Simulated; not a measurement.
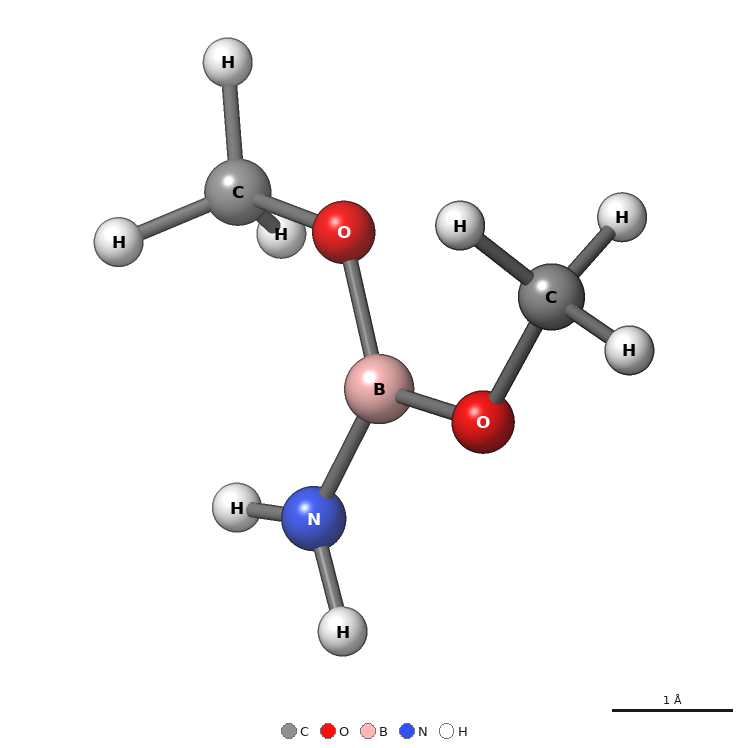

Starting geometry of the run.

The calculation was set up as follows.

```yaml
crystal:
  periodic: [false, false, false]
  atoms:
    - {symbol: C, position_ang: [-1.955996, 0.499190, -0.251694]}
    - {symbol: O, position_ang: [-0.637988, 0.491102, 0.229287]}
    - {symbol: B, position_ang: [0.285494, -0.397302, -0.264512]}
    - {symbol: N, position_ang: [-0.009401, -1.346264, -1.267194]}
    - {symbol: O, position_ang: [1.557817, -0.365985, 0.237757]}
    - {symbol: C, position_ang: [1.900930, 0.562017, 1.239906]}
    - {symbol: H, position_ang: [-2.506114, 1.278319, 0.277422]}
    - {symbol: H, position_ang: [-2.457337, -0.459054, -0.071510]}
    - {symbol: H, position_ang: [-1.992797, 0.720315, -1.324924]}
    - {symbol: H, position_ang: [0.693629, -1.978926, -1.602079]}
    - {symbol: H, position_ang: [-0.906258, -1.451863, -1.700762]}
    - {symbol: H, position_ang: [1.763173, 1.592104, 0.897931]}
    - {symbol: H, position_ang: [1.299698, 0.419118, 2.142715]}
    - {symbol: H, position_ang: [2.952350, 0.408032, 1.486256]}
basis:
  gaussian: {orbitals: def2-SVP}
hamiltonian: {xc: {name: BLYP}, dispersion: d3bj}
md: {timestep: 1 fs, n_steps: 30, ensemble: nvt_langevin, temperature: 300, initial_velocities: maxwell_boltzmann, friction: 0.01, seed: 933}
```

It was started with:

```sh
dft run in.yaml --threads 8 --pin off --events-out ev --progress --plain --max-ram 18278MiB
```

What the program printed (its end):

```
mean field -8458.32338303 eV, -310.8376510690 hartree, gradient 1.0e-5 eV, S^2 0.000000; 1 other end points of the search recorded, 0 dependent functions left out
the calculation of the forces begins
reference -8458.32372367 eV, -310.8376635873 hartree; 24, 24 occupied and 100, 100 virtual orbitals, 1392 factors
md step    30: t =    30.00 fs  T =   210.1 K  F+E_penalty+E_count = -8458.82526665 eV  E_kin = 0.380166 eV  (30 SCF iters, 3 dispersion substeps)
Total energy: -8458.82560729 eV, -310.8561074700 hartree
Atom 0 at    -1.916458     0.432105    -0.049329 Å, force    -0.809367    -0.652780    -1.083590 eV/Å
Atom 1 at    -0.602091     0.437916     0.412298 Å, force     1.242232     0.084334     0.460072 eV/Å
Atom 2 at     0.342763    -0.375555    -0.190367 Å, force    -1.522616    -0.941879    -1.841534 eV/Å
Atom 3 at    -0.184433    -1.279414    -1.266871 Å, force     0.099698     1.415301     1.171183 eV/Å
Atom 4 at     1.672874    -0.344569     0.141725 Å, force    -0.375355    -0.594918     0.161272 eV/Å
Atom 5 at     2.098247     0.569524     1.150567 Å, force     0.587603     0.210606    -0.622169 eV/Å
Atom 6 at    -2.304522     1.443863     0.150397 Å, force    -0.622173    -0.059174     0.234352 eV/Å
Atom 7 at    -2.534546    -0.429550     0.399017 Å, force     0.424566     1.017002    -0.261896 eV/Å
Atom 8 at    -1.967749     0.288326    -1.193646 Å, force    -0.146153     0.291660     1.094189 eV/Å
Atom 9 at     0.510739    -1.868070    -1.666112 Å, force     0.830037    -0.760555    -0.819315 eV/Å
Atom 10 at    -0.895325    -0.963684    -1.965572 Å, force     0.742523    -0.359237     0.817285 eV/Å
Atom 11 at     1.918461     1.572077     0.733316 Å, force    -0.054452     0.551101     0.372091 eV/Å
Atom 12 at     1.547076     0.450027     2.102951 Å, force     0.113725    -0.027690     0.104345 eV/Å
Atom 13 at     3.210951     0.473486     1.267828 Å, force    -0.510268    -0.173771     0.213716 eV/Å
Dipole moment:    -0.127060     0.113923    -0.150650 e Å
```

The run converged.

Run time: a run of the calculation behind this (14 atoms in its input) took 22 s on 8 threads of Arm Neoverse V1. The host was shared with other jobs. The program was a development build.
